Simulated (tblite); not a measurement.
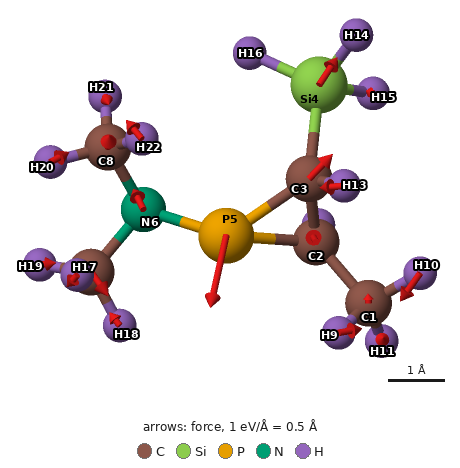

Starting geometry of C5H14NPSi with the computed forces as red arrows. A ball-and-stick model, seen face on.

Method: GFN2-xTB geometry optimisation, gas phase in tblite 0.8.0. 

What follows when this structure is relaxed?

Answer. It isn't relaxed: the largest force vector, on the P atom, is 3.17 eV/Å. The final displacements have little in common with the starting forces (cosine between the two patterns 0.22). The largest moves after the best rigid fit, 1.21 Å, are those of H atoms. By element the largest moves are H 1.21 Å, P 0.69 Å, C 0.60 Å, N 0.59 Å, Si 0.32 Å. Among the contacts that change: C–P 1.798 → 1.857 Å, C–H 1.129 → 1.091 Å, C–Si 1.848 → 1.886 Å, H–Si 1.491 → 1.468 Å. Bond angles that change, for instance: C–P–N 124.5° → 99.2°, C–P–N 121.1° → 97.3°, P–N–C 106.7° → 115.4°. Among other motions, torsion angles change about C–N by about 55°, C–Si by about 45°, N–P by about 30°. After 138 geometry steps the energy has fallen by 143.3 kJ/mol.

The GFN2-xTB geometry optimisation behind this (22 atoms in its input) needed 1.3 s (wall time) on one thread of Arm Neoverse V1, with a peak memory of 0.18 GiB. The host was shared, so the time is rough.
